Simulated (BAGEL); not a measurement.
# One shape, several levels: triplet BPH5Br

We compute a comparison of 6 runs (UHF/STO-3G, UHF/3-21G, ROHF/6-31G*, UHF/6-31G*, ROHF/cc-pVDZ, UHF/cc-pVDZ) of triplet BPH5Br. 

Program for the calculation: BAGEL 1.2.2.

5 further runs of the same task are left out: 3 that didn't finish, 2 set aside as unsound or not needed.

## 1. The system as given

BPH5Br: 8 atoms, total charge 0, spin state triplet. As SMILES of the parent species, `[PH3+][BH2-]Br`. The shape is that of a GFN2-xTB optimisation. That shape belongs to the parent species and isn't relaxed for this state.

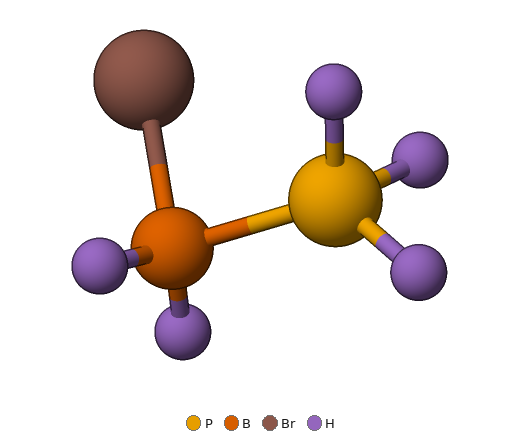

The structure, seen from a chosen angle (phosphorus amber, boron orange, bromine brown, hydrogen purple).

## 2. The energy at UHF/STO-3G (density fitting with qzvpp-jkfit) (run 1)

Input file job.json:

```json
{ "bagel": [

{
  "title": "molecule",
  "basis": "sto-3g",
  "df_basis": "qzvpp-jkfit",
  "angstrom": true,
  "geometry": [
    { "atom": "P", "xyz": [      -0.552170,       0.571140,      -0.291530 ] },
    { "atom": "B", "xyz": [       0.510210,      -0.968900,       0.139050 ] },
    { "atom": "Br", "xyz": [       1.674030,       0.046830,       1.412150 ] },
    { "atom": "H", "xyz": [      -1.633520,       0.650290,      -1.171600 ] },
    { "atom": "H", "xyz": [       0.174060,       1.643130,      -0.765050 ] },
    { "atom": "H", "xyz": [      -1.133950,       1.179170,       0.800510 ] },
    { "atom": "H", "xyz": [      -0.148120,      -1.784690,       0.690780 ] },
    { "atom": "H", "xyz": [       1.109460,      -1.336970,      -0.814320 ] }
  ]
},

{
  "title": "uhf",
  "nopen": 2
},

{
  "title": "print",
  "file": "orbitals.molden",
  "orbitals": true
}

]}
```

Started as:

```sh
$ BAGEL_NUM_THREADS=1 BAGEL job.json > job.out
```

Log:

```text
* using 1 threads per process

  ===============================================================
  ===============================================================

  *** Geometry ***

  { "atom" : "P", "xyz" : [     -1.043450,      1.079298,     -0.550912 ] },
  { "atom" : "B", "xyz" : [      0.964157,     -1.830956,      0.262766 ] },
  { "atom" : "Br", "xyz" : [      3.163458,      0.088496,      2.668577 ] },
  { "atom" : "H", "xyz" : [     -3.086905,      1.228870,     -2.214003 ] },
  { "atom" : "H", "xyz" : [      0.328926,      3.105066,     -1.445735 ] },
  { "atom" : "H", "xyz" : [     -2.142855,      2.228308,      1.512745 ] },
  { "atom" : "H", "xyz" : [     -0.279906,     -3.372575,      1.305385 ] },
  { "atom" : "H", "xyz" : [      2.096576,     -2.526507,     -1.538842 ] },

  Number of auxiliary basis functions:      559

  Since a DF basis is specified, we compute 2- and 3-index integrals:
    o Being stored without compression. Storage requirement is 0.006 GB

  Number of basis functions:       37
  Number of electrons      :       60

    * METHOD: MOLECULE                             0.20

  *** Open-shell HF ***

  === Nuclear Repulsion ===
   227.0702740287

      * DIIS with orbital gradients will be used.

  === UHF iteration (sto-3g) ===
      0      -2908.39237298          0.01707621           0.07
      1      -2908.49418228          0.00805384           0.07
      2      -2908.51425354          0.00357611           0.07
      3      -2908.52152030          0.00213648           0.07
      4      -2908.52564549          0.00073731           0.07
      5      -2908.52623399          0.00049160           0.07
      6      -2908.52691858          0.00040304           0.07
      7      -2908.52743251          0.00023229           0.07
      8      -2908.52760550          0.00019718           0.07
      9      -2908.52773254          0.00017648           0.07
[... 27 lines of this table left out ...]
     37      -2908.52848986          0.00000003           0.07
     38      -2908.52848986          0.00000002           0.06
     39      -2908.52848986          0.00000001           0.07
     40      -2908.52848986          0.00000001           0.07
    * SCF iteration converged.

    * S^2 (UHF) is 2.0104

    * Permanent dipole moment:
           (    0.306371,    -1.521325,    -0.196054) a.u.

    * METHOD: UHF                                  2.82

    * METHOD: PRINT                                0.00

  ===============================================================
```

It took 3.3 s on 1 thread of Arm Neoverse V2, shared host.

## 3. The energy at UHF/3-21G (density fitting with qzvpp-jkfit) (run 2)

Input file input.json:

```json
{ "bagel": [

{
  "title": "molecule",
  "basis": "3-21g",
  "df_basis": "qzvpp-jkfit",
  "angstrom": true,
  "geometry": [
    { "atom": "P", "xyz": [      -0.552170,       0.571140,      -0.291530 ] },
    { "atom": "B", "xyz": [       0.510210,      -0.968900,       0.139050 ] },
    { "atom": "Br", "xyz": [       1.674030,       0.046830,       1.412150 ] },
    { "atom": "H", "xyz": [      -1.633520,       0.650290,      -1.171600 ] },
    { "atom": "H", "xyz": [       0.174060,       1.643130,      -0.765050 ] },
    { "atom": "H", "xyz": [      -1.133950,       1.179170,       0.800510 ] },
    { "atom": "H", "xyz": [      -0.148120,      -1.784690,       0.690780 ] },
    { "atom": "H", "xyz": [       1.109460,      -1.336970,      -0.814320 ] }
  ]
},

{
  "title": "uhf",
  "nopen": 2
},

{
  "title": "print",
  "file": "orbitals.molden",
  "orbitals": true
}

]}
```

Started as:

```sh
$ BAGEL_NUM_THREADS=1 BAGEL input.json > input.out
```

Log:

```text
* using 1 threads per process

  ===============================================================
  ===============================================================

  *** Geometry ***

  { "atom" : "P", "xyz" : [     -1.043450,      1.079298,     -0.550912 ] },
  { "atom" : "B", "xyz" : [      0.964157,     -1.830956,      0.262766 ] },
  { "atom" : "Br", "xyz" : [      3.163458,      0.088496,      2.668577 ] },
  { "atom" : "H", "xyz" : [     -3.086905,      1.228870,     -2.214003 ] },
  { "atom" : "H", "xyz" : [      0.328926,      3.105066,     -1.445735 ] },
  { "atom" : "H", "xyz" : [     -2.142855,      2.228308,      1.512745 ] },
  { "atom" : "H", "xyz" : [     -0.279906,     -3.372575,      1.305385 ] },
  { "atom" : "H", "xyz" : [      2.096576,     -2.526507,     -1.538842 ] },

  Number of auxiliary basis functions:      559

  Since a DF basis is specified, we compute 2- and 3-index integrals:
    o Being stored without compression. Storage requirement is 0.013 GB

  Number of basis functions:       54
  Number of electrons      :       60

    * METHOD: MOLECULE                             0.20

  *** Open-shell HF ***

  === Nuclear Repulsion ===
   227.0702740287

      * DIIS with orbital gradients will be used.

  === UHF iteration (3-21g) ===
      0      -2926.11582035          0.01905394           0.11
      1      -2926.17873742          0.00744506           0.10
      2      -2926.19181449          0.00312416           0.10
      3      -2926.19621726          0.00209814           0.10
      4      -2926.19950636          0.00076348           0.10
      5      -2926.20011248          0.00023292           0.10
      6      -2926.20017948          0.00016700           0.10
      7      -2926.20020740          0.00012449           0.10
      8      -2926.20025188          0.00005965           0.10
      9      -2926.20026419          0.00002495           0.10
[... 16 lines of this table left out ...]
     26      -2926.20026770          0.00000002           0.10
     27      -2926.20026770          0.00000001           0.10
     28      -2926.20026770          0.00000001           0.10
     29      -2926.20026770          0.00000001           0.10
    * SCF iteration converged.

    * S^2 (UHF) is 2.0155

    * Permanent dipole moment:
           (   -0.633831,    -0.620593,    -0.713545) a.u.

    * METHOD: UHF                                  3.18

    * METHOD: PRINT                                0.01

  ===============================================================
```

It took 3.6 s on 1 thread of Arm Neoverse V2, shared host; peak memory 0.1 GiB.

Run 3 isn't shown in full; the table further down has it.

## 4. The energy at UHF/6-31G(d) (density fitting with qzvpp-jkfit, spherical functions) (run 4)

Input file job.json:

```json
{ "bagel" : [

{
  "title" : "molecule",
  "basis" : "6-31gs.json",
  "df_basis" : "qzvpp-jkfit",
  "angstrom" : true,
  "geometry" : [
    { "atom" : "P", "xyz" : [      -0.552170,       0.571140,      -0.291530 ] },
    { "atom" : "B", "xyz" : [       0.510210,      -0.968900,       0.139050 ] },
    { "atom" : "Br", "xyz" : [       1.674030,       0.046830,       1.412150 ] },
    { "atom" : "H", "xyz" : [      -1.633520,       0.650290,      -1.171600 ] },
    { "atom" : "H", "xyz" : [       0.174060,       1.643130,      -0.765050 ] },
    { "atom" : "H", "xyz" : [      -1.133950,       1.179170,       0.800510 ] },
    { "atom" : "H", "xyz" : [      -0.148120,      -1.784690,       0.690780 ] },
    { "atom" : "H", "xyz" : [       1.109460,      -1.336970,      -0.814320 ] }
  ]
},

{
  "title" : "uhf",
  "nopen" : 2
},

{
  "title" : "print",
  "file" : "orbitals.molden",
  "orbitals" : true
}

]}
```

The basis set 6-31G* is read from a file made from the Basis Set Exchange's data (not shown).

Started as:

```sh
$ BAGEL_NUM_THREADS=1 BAGEL job.json > job.out
```

Log:

```text
* using 1 threads per process

  ===============================================================
  ===============================================================

  *** Geometry ***

  { "atom" : "P", "xyz" : [     -1.043450,      1.079298,     -0.550912 ] },
  { "atom" : "B", "xyz" : [      0.964157,     -1.830956,      0.262766 ] },
  { "atom" : "Br", "xyz" : [      3.163458,      0.088496,      2.668577 ] },
  { "atom" : "H", "xyz" : [     -3.086905,      1.228870,     -2.214003 ] },
  { "atom" : "H", "xyz" : [      0.328926,      3.105066,     -1.445735 ] },
  { "atom" : "H", "xyz" : [     -2.142855,      2.228308,      1.512745 ] },
  { "atom" : "H", "xyz" : [     -0.279906,     -3.372575,      1.305385 ] },
  { "atom" : "H", "xyz" : [      2.096576,     -2.526507,     -1.538842 ] },

  Number of auxiliary basis functions:      559

  Since a DF basis is specified, we compute 2- and 3-index integrals:
    o Being stored without compression. Storage requirement is 0.024 GB

  Number of basis functions:       74
  Number of electrons      :       60

    * METHOD: MOLECULE                             0.28

  *** Open-shell HF ***

  === Nuclear Repulsion ===
   227.0702740287

      * DIIS with orbital gradients will be used.

  === UHF iteration (6-31gs.json) ===
      0      -2940.06542848          0.01945945           0.16
      1      -2940.14508969          0.00885452           0.15
      2      -2940.16174735          0.00390023           0.15
      3      -2940.16661234          0.00178700           0.15
      4      -2940.16985350          0.00090436           0.15
      5      -2940.17101046          0.00045103           0.15
      6      -2940.17140793          0.00013870           0.15
      7      -2940.17143966          0.00007571           0.15
      8      -2940.17145187          0.00004719           0.15
      9      -2940.17145682          0.00003213           0.15
[... 21 lines of this table left out ...]
     31      -2940.17146288          0.00000002           0.15
     32      -2940.17146288          0.00000002           0.15
     33      -2940.17146288          0.00000001           0.15
     34      -2940.17146288          0.00000001           0.15
    * SCF iteration converged.

    * S^2 (UHF) is 2.0194

    * Permanent dipole moment:
           (   -0.378686,    -0.624712,    -0.501590) a.u.

    * METHOD: UHF                                  5.43

    * METHOD: PRINT                                0.01

  ===============================================================
```

Wall time 6 s (1 thread of Arm Neoverse V2, shared host); peak memory 0.13 GiB.

Run 5 isn't shown in full; the table further down has it.

## 5. The energy at UHF/cc-pVDZ (density fitting with qzvpp-jkfit) (run 6)

Input file input.json:

```json
{ "bagel" : [

{
  "title" : "molecule",
  "basis" : "cc-pvdz.json",
  "df_basis" : "qzvpp-jkfit",
  "angstrom" : true,
  "geometry" : [
    { "atom" : "P", "xyz" : [      -0.552170,       0.571140,      -0.291530 ] },
    { "atom" : "B", "xyz" : [       0.510210,      -0.968900,       0.139050 ] },
    { "atom" : "Br", "xyz" : [       1.674030,       0.046830,       1.412150 ] },
    { "atom" : "H", "xyz" : [      -1.633520,       0.650290,      -1.171600 ] },
    { "atom" : "H", "xyz" : [       0.174060,       1.643130,      -0.765050 ] },
    { "atom" : "H", "xyz" : [      -1.133950,       1.179170,       0.800510 ] },
    { "atom" : "H", "xyz" : [      -0.148120,      -1.784690,       0.690780 ] },
    { "atom" : "H", "xyz" : [       1.109460,      -1.336970,      -0.814320 ] }
  ]
},

{
  "title" : "uhf",
  "nopen" : 2
},

{
  "title" : "print",
  "file" : "orbitals.molden",
  "orbitals" : true
}

]}
```

The basis set cc-pVDZ is read from a file made from the Basis Set Exchange's data (not shown).

Started as:

```sh
$ BAGEL_NUM_THREADS=1 BAGEL input.json > input.out
```

Log:

```text
* using 1 threads per process

  ===============================================================
  ===============================================================

  *** Geometry ***

  { "atom" : "P", "xyz" : [     -1.043450,      1.079298,     -0.550912 ] },
  { "atom" : "B", "xyz" : [      0.964157,     -1.830956,      0.262766 ] },
  { "atom" : "Br", "xyz" : [      3.163458,      0.088496,      2.668577 ] },
  { "atom" : "H", "xyz" : [     -3.086905,      1.228870,     -2.214003 ] },
  { "atom" : "H", "xyz" : [      0.328926,      3.105066,     -1.445735 ] },
  { "atom" : "H", "xyz" : [     -2.142855,      2.228308,      1.512745 ] },
  { "atom" : "H", "xyz" : [     -0.279906,     -3.372575,      1.305385 ] },
  { "atom" : "H", "xyz" : [      2.096576,     -2.526507,     -1.538842 ] },

  Number of auxiliary basis functions:      559

  Since a DF basis is specified, we compute 2- and 3-index integrals:
    o Being stored without compression. Storage requirement is 0.032 GB

  Number of basis functions:       84
  Number of electrons      :       60

    * METHOD: MOLECULE                             0.27

  *** Open-shell HF ***

  === Nuclear Repulsion ===
   227.0702740287

      * DIIS with orbital gradients will be used.

  === UHF iteration (cc-pvdz.json) ===
      0      -2940.30492247          0.02522901           0.18
      1      -2940.43152707          0.01337157           0.17
      2      -2940.46139068          0.00555824           0.17
      3      -2940.47038909          0.00200654           0.17
      4      -2940.47493110          0.00096411           0.17
      5      -2940.47662253          0.00060238           0.17
      6      -2940.47764448          0.00032066           0.17
      7      -2940.47794568          0.00022666           0.17
      8      -2940.47818423          0.00011857           0.17
      9      -2940.47825224          0.00006526           0.17
[... 20 lines of this table left out ...]
     30      -2940.47828073          0.00000002           0.17
     31      -2940.47828073          0.00000001           0.17
     32      -2940.47828073          0.00000001           0.18
     33      -2940.47828073          0.00000001           0.18
    * SCF iteration converged.

    * S^2 (UHF) is 2.0195

    * Permanent dipole moment:
           (   -0.524095,    -0.496019,    -0.585000) a.u.

    * METHOD: UHF                                  6.07

    * METHOD: PRINT                                0.01

  ===============================================================
```

Wall time 6.6 s (1 thread of Arm Neoverse V2, shared host); peak memory 0.14 GiB.

## 6. Overview of the runs

| run | level | energy (Eh) | dipole moment (D) | ⟨S²⟩ | wall time |
| --- | --- | --- | --- | --- | --- |
| 1 | UHF/STO-3G (density fitting with qzvpp-jkfit) | -2908.528490 | 3.98 | 2.010 | 3.3 s |
| 2 | UHF/3-21G (density fitting with qzvpp-jkfit) | -2926.200268 | 2.89 | 2.015 | 3.6 s |
| 3 | ROHF/6-31G* (density fitting with qzvpp-jkfit, spherical functions) | -2940.164961 | 2.25 | 2.000 | 5.7 s |
| 4 | UHF/6-31G* (density fitting with qzvpp-jkfit, spherical functions) | -2940.171463 | 2.25 | 2.019 | 6 s |
| 5 | ROHF/cc-pVDZ (density fitting with qzvpp-jkfit) | -2940.471563 | 2.29 | 2.000 | 6.6 s |
| 6 | UHF/cc-pVDZ (density fitting with qzvpp-jkfit) | -2940.478281 | 2.36 | 2.019 | 6.6 s |

## 7. Outcome

| quantity | value |
| --- | --- |
| run 6: total energy | -2940.47828 Eh |
| run 6: dipole moment | 2.36 D |
| run 6: ⟨S²⟩ | 2.019 |

In words: The dipole moment (its size) runs from 2.25 D (ROHF/6-31G*) to 3.98 D (UHF/STO-3G). The two ends differ in method and basis. In run 1 the basis is minimal, so the values are rough. All runs together took 32 s, the longest 6.6 s.
